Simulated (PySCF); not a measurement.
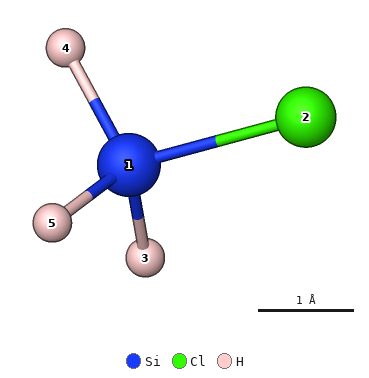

Fig. 1: The structure as given in the input (ball-and-stick view, seen at a tilt; atoms are numbered from 1 in the order of the input). Bond lengths as drawn: Cl–Si 2.07 Å and H–Si 1.49 Å.

## Core-level calculation of SiH3Cl

SiH3Cl, SMILES [SiH3]Cl, computed with delta-SCF UKS SCAN, def2-TZVP on the ionised atom, pcseg-1 elsewhere, spin-free X2C (PySCF 2.14.0).

Figures and captions count atoms from 1; the log counts them from 0 in places.

The input:
```
{"job": {"kind": "xps", "basis": "def2-TZVP"}, "charge": 0, "multiplicity": 1}
Si     1.164099     0.919178    -0.417246
Cl     3.226844     0.843610    -0.295266
H      0.705614    -0.067343    -1.433819
H      0.755604     2.293649    -0.818468
H      0.591278     0.583531     0.915376
```

The first line tells a small driver script what to run in PySCF; the rest is the geometry in Å.

Machine: 1 CPU thread, shared host.

Launched with:
```bash
OMP_NUM_THREADS=1 python <driver script> task.json out
```

The program's output:
```
ground state, core basis on atom 0 (Si), 70 functions
  cycle   1  E = -753.38571085  |g| = 2.18e-01
  cycle   2  E = -753.37843397  |g| = 2.65e-01
  cycle   3  E = -753.39929985  |g| = 2.84e-02
  cycle   4  E = -753.39958529  |g| = 7.60e-03
  cycle   5  E = -753.39960253  |g| = 1.59e-03
  cycle   6  E = -753.39960362  |g| = 4.48e-04
  E(ground) = -753.39257766 Eh
hole in Si 1s of atom 0
  cycle   1  E = -684.41051751  |g| = 2.95e+00
  cycle   2  E = -684.46133480  |g| = 1.70e+00
  cycle   3  E = -684.99371421  |g| = 6.90e-01
  cycle   4  E = -685.31379519  |g| = 1.87e-01
  cycle   5  E = -685.33610849  |g| = 3.80e-02
  cycle   6  E = -685.33714323  |g| = 1.08e-02
  cycle   7  E = -685.33722740  |g| = 3.29e-03
  cycle   8  E = -685.33723421  |g| = 5.56e-04
  cycle   9  E = -685.33723398  |g| = 1.92e-04
  E(ion) = -685.33591310 Eh   <S^2> = 0.7523   hole on atom = 1.000   binding energy = 1851.916 eV
hole in Si 2p of atom 0
  cycle   1  E = -749.08554271  |g| = 1.17e+00
  cycle   2  E = -748.90454981  |g| = 1.05e+00
  cycle   3  E = -749.30012949  |g| = 3.65e-01
  cycle   4  E = -749.39080979  |g| = 7.07e-02
  cycle   5  E = -749.39404158  |g| = 1.65e-02
  cycle   6  E = -749.39423044  |g| = 3.62e-03
  cycle   7  E = -749.39423852  |g| = 1.03e-03
  cycle   8  E = -749.39424011  |g| = 9.85e-05
  E(ion) = -749.39771502 Eh   <S^2> = 0.7517   hole on atom = 1.003   binding energy = 108.706 eV
  2p3/2 = 108.440 eV   2p1/2 = 109.055 eV
ground state, core basis on atom 1 (Cl), 70 functions
  cycle   1  E = -753.38269500  |g| = 4.23e-02
  cycle   2  E = -753.38259763  |g| = 3.66e-02
  cycle   3  E = -753.38296150  |g| = 9.58e-03
  cycle   4  E = -753.38298545  |g| = 2.42e-03
  cycle   5  E = -753.38298651  |g| = 1.66e-04
  E(ground) = -753.39927772 Eh
hole in Cl 1s of atom 1
  cycle   1  E = -648.17264668  |g| = 3.72e+00
  cycle   2  E = -648.73367232  |g| = 1.59e+00
  cycle   3  E = -649.17720530  |g| = 3.98e-01
  cycle   4  E = -649.25696853  |g| = 8.56e-02
  cycle   5  E = -649.26102930  |g| = 2.72e-02
  cycle   6  E = -649.26135921  |g| = 5.36e-03
  cycle   7  E = -649.26137166  |g| = 7.44e-04
  cycle   8  E = -649.26137264  |g| = 1.85e-04
  E(ion) = -649.28934843 Eh   <S^2> = 0.7518   hole on atom = 1.000   binding energy = 2832.975 eV
hole in Cl 2p of atom 1
  cycle   1  E = -745.30760131  |g| = 1.62e+00
  cycle   2  E = -745.42203500  |g| = 1.04e+00
  cycle   3  E = -745.73869292  |g| = 1.43e-01
  cycle   4  E = -745.75154372  |g| = 4.47e-02
  cycle   5  E = -745.75268937  |g| = 1.43e-02
  cycle   6  E = -745.75278066  |g| = 2.42e-03
  cycle   7  E = -745.75278587  |g| = 5.34e-04
  cycle   8  E = -745.75278800  |g| = 1.70e-04
  E(ion) = -745.77885332 Eh   <S^2> = 0.7514   hole on atom = 1.001   binding energy = 207.362 eV
  2p3/2 = 206.780 eV   2p1/2 = 208.401 eV
```

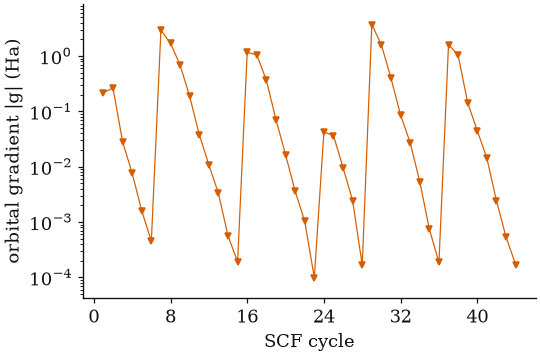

Fig. 2: Convergence of the self-consistent field: orbital gradient |g| against the SCF cycle. All cycles printed in the log are drawn one after another.

Results in brief:

| quantity | value |
| --- | --- |
| outcome | converged |
| wall time | 6.8 s |
| peak memory | 0.38 GiB |

Hardware: one thread of Arm Neoverse N1. The machine was shared with other jobs.
